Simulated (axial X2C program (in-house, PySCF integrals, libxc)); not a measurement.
## Relativistic diatomic calculation, with input and output: OsLi⁻

OsLi⁻, single determinant with M_S = 1 and |Λ| = 0 (not the lowest found). Level asked for: PBE0, spin-free X2C-1e, Os dyall-acv3z, Li dyall-av3z (cores contracted) (axial X2C program (in-house, PySCF integrals, libxc)).

### Input
```
{"zs": [76, 3], "q": -1, "bas": ["dyall-acv3z", "dyall-av3z"], "levels": ["PBE0", "HF", "PW91"], "cc": true, "r0": 2.62, "thr": -2.0, "nmax": 90, "npts": 10, "nst": 2, "ntry": 6}
```

The line is the task of a batch: nuclear charges, charge, bases, the levels to run, a first guess of the distance and further settings. This report covers PBE0 without spin-orbit coupling. The log is that of the reference distance 2.664 Å.

The run was one of a batch that the task file lists, launched with:
```bash
python <driver script> task.json out
```

### The program's output
```
spin-free X2C-1e  PBE0
basis functions 238  fitting functions 1129  grid points 5084
iter        total energy     max residual
   1     -17261.710589381     9.95e+00
   2     -17262.966933850     2.00e-02
   3     -17261.962594290     1.16e-01
   4     -17262.979684322     1.05e-02
   5     -17262.989047656     3.01e-03
   6     -17262.989510711     1.59e-03
   7     -17262.989650119     1.16e-03
   8     -17262.989728358     3.86e-04
   9     -17262.989755063     2.34e-04
  10     -17262.989763906     1.05e-04
  11     -17262.989765392     4.00e-05
  12     -17262.989765665     1.71e-05
  13     -17262.989765746     7.58e-06
  14     -17262.989765772     2.73e-06
  15     -17262.989765777     7.69e-07
  16     -17262.989765777     3.19e-07
converged
one-electron -23783.59368758  Coulomb 6821.92624748  exact exchange -85.31193048  xc functional -261.30033667  nuclear repulsion 45.28994148
```

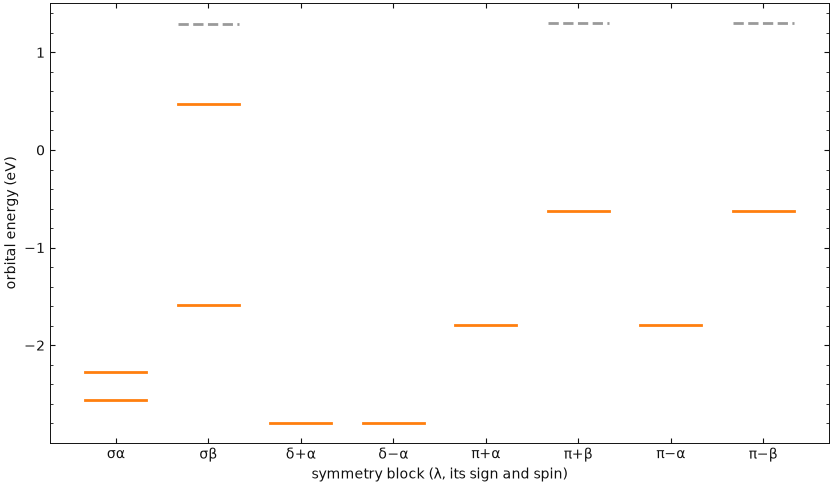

Orbital energies near the frontier at 2.66 Å, filled (solid) and empty (dashed); a label such as π−α means λ = −1 and α spin. The highest filled orbital (σβ; 42 % Li p, 32 % Li s) lies at 0.47 eV, the lowest empty one (σβ; 86 % Li p, 10 % Li s) at 1.29 eV. A filled level above zero is held only by the finite basis .

### Outcome

- outcome: not converged in a step after the SCF shown
- largest ⟨S²⟩ along the curve: 3.03
- hardware: 1 thread of Intel Xeon (Sapphire Rapids), 10 GiB of memory available, shared host
- wall time: 7.6 s

### What went wrong

The SCF whose log is shown converged, but a later step did not. The run therefore gave no full result. ⟨S²⟩ reaches 3.03 where a pure state of this multiplicity has 2.00, so the determinant is spin-contaminated.
